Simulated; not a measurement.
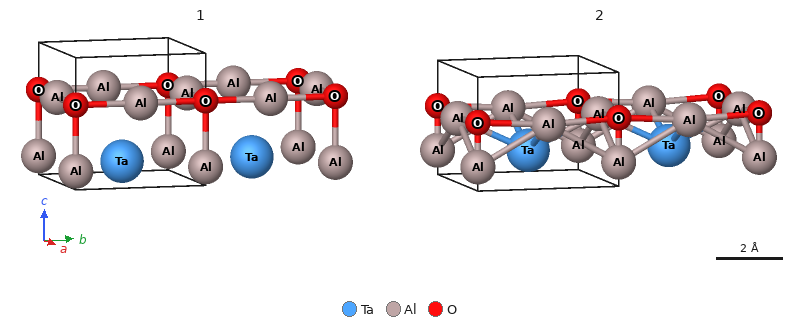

Two geometries of crystalline TaAl3O (a generated structure, set up in P4mm) (coarse preliminary run), drawn at one scale. One is the start of a relaxation, the other its converged end. The picture is a ball-and-stick view of the cell of the calculation, repeated 1 × 2 × 1 with one cell outlined, seen slightly off an axis.

Theory: DFT PBE, scalar-relativistic, plane waves, PAW. (plane-wave cutoff 420 eV; k-point mesh 4 × 4 × 6; occupations gaussian; smearing width 0.1 eV; no spin polarisation; cell and atoms relaxed; force threshold 0.04 eV/Å; at most 70 steps)

**Which geometry has the lower energy?**

Structure 1 is the relaxed one. After 10 accepted moves (12 points after the start) the energy has fallen by 6.633 eV per cell of the calculation. The largest force component goes from 26 to 0.0029 eV/Å. The pressure goes from 41.19 to 0.05 GPa. The SCF was repeated twice at an unchanged geometry on a basis and grid sized afresh for the cell, which shifted the energy by 34.7 meV per cell of the calculation at most. The largest move relative to the cell is that of the Ta atom, 0.50 Å along −c. Largest moves by element: Ta 0.50 Å, Al 0.31 Å, O 0.16 Å. Cell: a = b 4.469 → 4.122 Å (−7.8 %), c 3.504 → 4.062 Å (+15.9 %). Volume −1.4 %. Among the contacts that change: Al–O 1.362 → 2.033 Å, Al–Ta 3.318 → 2.894 Å, Al–Ta 2.469 → 2.893 Å, Al–Al 2.551 → 2.893 Å. Bond angles that change, for instance: O–Al–O 173.3° → 179.9°, Al–O–Al 173.3° → 179.9°, Al–O–Al 93.3° → 90.1°. Within 0.06 Å the space group is P4mm at the start and Pm-3m at the end; at a tighter tolerance small leftover displacements or strains of the cell lower it.

Timing: the PBE cell relaxation behind this (5 atoms in its input) took 51 s of wall time on one thread of Arm Neoverse V1, with a peak memory of 0.35 GiB. Command: `dft run input.yaml --threads 1 --pin off --max-ram 2560MiB --backend cpu --events-out ev --progress --plain --runs-dir out`. The host was shared with other jobs. The program was a development build.
